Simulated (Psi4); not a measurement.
# SbH3 (stibine) at HF/3-21G

Aim: the vertical ionisation energy of SbH3 (stibine) at HF/3-21G, from 2 runs. 

Program for the calculation: Psi4 1.11.

### 1 The molecule

SbH3 has 4 atoms, charge 0, and is taken as a singlet. As SMILES, `[SbH3]`. The coordinates come from a PBE0-D4/def2-TZVP relaxation.

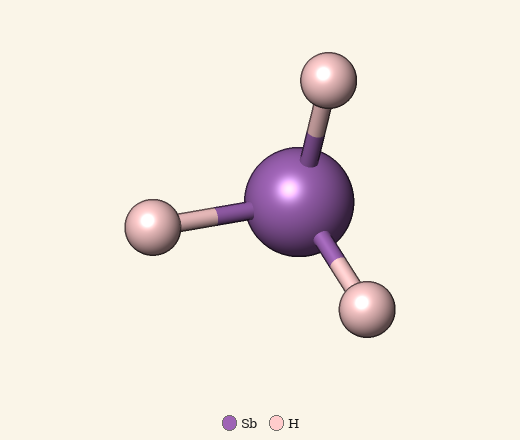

Viewed from a chosen angle; antimony purple, hydrogen pink.

### 2 Energy and forces at HF/3-21G

calc.py

```python
import psi4

psi4.set_memory('2200 MB')
psi4.set_num_threads(1)
psi4.set_output_file('output.dat', False)

mol = psi4.geometry("""
Sb     0.86228203    -0.58543715    -0.87777778
H      1.59473988     0.13643823     2.18055498
H     -1.96361442    -1.86024640     0.01681856
H     -0.49321852     2.30905635    -1.31959575
units au
symmetry c1
""")

options = {'basis': '3-21G', 'puream': True, 'e_convergence': 1e-09, 'd_convergence': 1e-08, 'scf_type': 'pk'}
psi4.set_options(options)

result, w = psi4.gradient('scf', molecule=mol, return_wfn=True)
print('gradient / Eh bohr^-1')
print(result.np.round(6))
print(f'energy = {w.energy():.10f} Eh')
```

Launch:

```sh
python calc.py
```

output.dat:

```text
[...]
  Running in c1 symmetry.
[...]
  Nuclear repulsion =   48.067919382751555
[...]
  Multiplicity = 1
[...]
  Nalpha       = 27
  Nbeta        = 27
[...]
    Number of basis functions: 37
[...]
   @RHF iter   1: -6287.11235974441115   -2.67912e+00   1.45718e-02 ADIIS/DIIS
[...]
   @RHF iter   9: -6287.35947802969531    5.45697e-12   7.47701e-10 DIIS
[...]
    Orbital Energies [Eh]
    ---------------------
    Doubly Occupied:
       1A   -1078.932801     2A   -163.933287     3A   -152.778892
       4A   -152.778892     5A   -152.778526     6A    -33.544159
       7A    -28.778389     8A    -28.778389     9A    -28.776555
      10A    -20.685273    11A    -20.685273    12A    -20.683599
      13A    -20.683599    14A    -20.682863    15A     -6.089743
      16A     -4.396965    17A     -4.396965    18A     -4.390753
      19A     -1.730797    20A     -1.730797    21A     -1.724257
      22A     -1.724257    23A     -1.720159    24A     -0.739162
      25A     -0.465118    26A     -0.465108    27A     -0.350629
[...]
  @RHF Final Energy: -6287.35947802969531
   => Energetics <=
    Nuclear Repulsion Energy =             48.0679193827515547
    One-Electron Energy =               -8762.0043866467931366
    Two-Electron Energy =                2426.5769892343464562
    Total Energy =                      -6287.3594780296953104
[...]
 Multipole Moments:
 ------------------------------------------------------------------------------------
     Multipole            Electronic (a.u.)      Nuclear  (a.u.)        Total (a.u.)
 ------------------------------------------------------------------------------------
 L = 1.  Multiply by 2.5417464519 to convert [e a0] to [Debye]
 Dipole X            :          1.9415265           -1.9343408            0.0071857
 Dipole Y            :         -1.3181049            1.3132659           -0.0048390
 Dipole Z            :         -1.9765492            1.9692100           -0.0073392
 Magnitude           :                                                    0.0113541
[...]
  -Total Gradient:
     Atom            X                  Y                   Z
    ------   -----------------  -----------------  -----------------
       1       -0.001489558131     0.001020826725     0.001512344405
       2       -0.004333174785    -0.000187765630    -0.005348012670
       3        0.004794288013     0.004933822395     0.000204896541
       4        0.001028444879    -0.005766883484     0.003630771721
[...]
```

On the terminal:

```text
gradient / Eh bohr^-1
[[-0.00149   0.001021  0.001512]
 [-0.004333 -0.000188 -0.005348]
 [ 0.004794  0.004934  0.000205]
 [ 0.001028 -0.005767  0.003631]]
energy = -6287.3594780297 Eh
```

Run time: 1.5 s. Hardware: 1 thread of Intel Xeon 6975P-C (Granite Rapids), shared host; peak memory 0.19 GiB.

### 3 The doublet cation: a single-point energy at UHF/3-21G

h3sb.in

```
memory 2.2 GB

molecule geom {
  1 2
  Sb     0.86228203    -0.58543715    -0.87777778
  H      1.59473988     0.13643823     2.18055498
  H     -1.96361442    -1.86024640     0.01681856
  H     -0.49321852     2.30905635    -1.31959575
  units bohr
  symmetry c1
}

set {
  basis         3-21G
  reference     uhf
  puream        true
  e_convergence 1e-09
  d_convergence 1e-08
  scf_type      pk
  maxiter       100
}

energy('hf')
```

Launch:

```sh
psi4 -i h3sb.in -o h3sb.out -n 1
```

h3sb.out:

```text
[...]
  Running in c1 symmetry.
[...]
  Nuclear repulsion =   48.067919382751555
[...]
  Multiplicity = 2
[...]
  Nalpha       = 27
  Nbeta        = 26
[...]
    Number of basis functions: 37
[...]
   @UHF iter   1: -6286.90928341443487   -2.47604e+00   1.13825e-02 ADIIS/DIIS
[...]
   @UHF iter  10: -6287.03173891282313   -2.09184e-11   6.89587e-09 DIIS
[...]
   @S^2 Observed:                7.516630918E-01
[...]
    Orbital Energies [Eh]
    ---------------------
    Alpha Occupied:
       1A   -1079.240622     2A   -164.240463     3A   -153.087274
       4A   -153.085683     5A   -153.085682     6A    -33.851174
       7A    -29.087045     8A    -29.084045     9A    -29.084045
      10A    -20.991507    11A    -20.991173    12A    -20.991172
      13A    -20.989824    14A    -20.989824    15A     -6.397085
      16A     -4.706736    17A     -4.699491    18A     -4.699491
      19A     -2.034622    20A     -2.034622    21A     -2.033468
      22A     -2.028133    23A     -2.028133    24A     -1.022035
      25A     -0.720143    26A     -0.720132    27A     -0.674924
    Alpha Virtual:
[...]
  @UHF Final Energy: -6287.03173891282313
   => Energetics <=
    Nuclear Repulsion Energy =             48.0679193827515547
    One-Electron Energy =               -8745.8735523880168330
    Two-Electron Energy =                2410.7738940924427880
    Total Energy =                      -6287.0317389128231298
  UHF NO Occupations:
  HONO-2 :   25  A 1.9997205
  HONO-1 :   26  A 1.9997204
[...]
 Multipole Moments:
 ------------------------------------------------------------------------------------
     Multipole            Electronic (a.u.)      Nuclear  (a.u.)        Total (a.u.)
 ------------------------------------------------------------------------------------
 L = 1.  Multiply by 2.5417464519 to convert [e a0] to [Debye]
 Dipole X            :          2.1302333           -1.9343408            0.1958926
 Dipole Y            :         -1.4462537            1.3132659           -0.1329878
 Dipole Z            :         -2.1686400            1.9692100           -0.1994300
 Magnitude           :                                                    0.3095674
[...]
```

Run time: 1.4 s. Hardware: 1 thread of Intel Xeon 6975P-C (Granite Rapids), shared host; peak memory 0.18 GiB.

### 4 What came out

At HF/3-21G:

```
                                          quantity           value
                        singlet SbH3: total energy  -6287.35948 Eh
                       singlet SbH3: dipole moment          0.03 D
                         singlet SbH3: HOMO energy        -9.54 eV
                         singlet SbH3: LUMO energy         3.14 eV
                       singlet SbH3: HOMO–LUMO gap        12.69 eV
            singlet SbH3: largest force on an atom      0.354 eV/Å
                      doublet cation: total energy  -6287.03174 Eh
doublet cation: HOMO energy (highest over α and β)       -18.37 eV
 doublet cation: LUMO energy (lowest over α and β)        -8.32 eV
                              doublet cation: ⟨S²⟩           0.752
vertical ionisation energy (to the doublet cation)        8.918 eV
```

In words: Removing an electron at fixed nuclei costs 8.92 eV (206 kcal/mol). The largest force (singlet SbH3) is 0.35 eV/Å: the shape isn't a stationary point for this species at this level. −ε(HOMO) before ionisation, 9.54 eV, is 0.62 eV above this ionisation energy. Relativity is left out (singlet SbH3) although the molecule holds a heavy atom. Relativity is left out (doublet cation) although the molecule holds a heavy atom.
